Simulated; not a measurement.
## Ligand exchange: SiH3Br + C2H3IO → SiH3I + C2H3BrO

Species: SiH3Br `[SiH3]Br`, singlet; C2H3IO `CC(=O)I`, singlet; SiH3I `[SiH3]I`, singlet; C2H3BrO (acetyl bromide) `CC(=O)Br`, singlet. The partners trade Br for I: Si–Br and C–I bonds give way to Si–I and C–Br.

Shapes, held fixed at every level: PBE0-D4/def2-TZVP. Programs: an electronic-structure code. The zero-point and thermal change to 298 K, harmonic and unscaled (PBE0-D4/def2-TZVP), is 0.0 kJ/mol.

```
                level                    kind  ΔH(298 K) (kJ/mol)  less CCSD(T)/def2-TZVPP core time (sum over the molecules)
        HF/def2-TZVPP            Hartree–Fock                +6.1                     -3.6                                  –
r2SCAN0-D4/def2-TZVPP           global hybrid                +7.3                     -2.4                               33 s
   wB97M-V/def2-TZVPP  range-separated hybrid                +7.4                     -2.3                               72 s
   wB97X-V/def2-TZVPP  range-separated hybrid                +6.1                     -3.6                               50 s
       MP2/def2-TZVPP     perturbation theory               +10.4                     +0.7                                  –
     CCSD(T)/def2-SVP   coupled cluster or CI                +8.5                     -1.2                               28 s
   CCSD(T)/def2-TZVPP   coupled cluster or CI                +9.7                      0.0                            7.5 min
```

The highest level, CCSD(T)/def2-TZVPP, gives ΔH(298 K) = +9.7 kJ/mol; the levels span +6.1 to +10.4. The column of differences is taken from that level and isn't an error. No measured value is set beside it here. For atoms past krypton def2 sets carry core potentials with scalar relativity. Relativity is left out for Br unless named. Correlated rows may include outer-core shells of Br, I, which these sets cover unevenly. Core time is wall time times threads, on shared x86 and Arm servers, and rough.

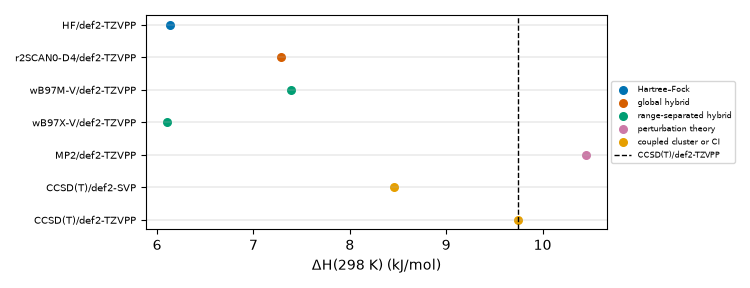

The values of the table, level by level.

Wall-clock times with 5 to 7 atoms in the input: CCSD(T)/def2-SVP single point (4 runs), 0.65 to 3 s each; r2SCAN0-D4/def2-TZVPP single point (4 runs), 1.8 to 2.9 s each; wB97X-V/def2-TZVPP single point (4 runs), 2.5 to 4.6 s each; wB97M-V/def2-TZVPP single point (4 runs), 3.5 to 7 s each; CCSD(T)/def2-TZVPP single point (4 runs), 6.5 to 68 s each; PBE0-D4/def2-TZVP vibrational analysis (4 runs), 20 to 61 s each. They ran on 2 to 4 threads of Arm Neoverse V1 or Intel Xeon Platinum 8375C (where recorded). This isn't a like-for-like benchmark. Some hosts were shared, so the times are rough. The program was a development build.
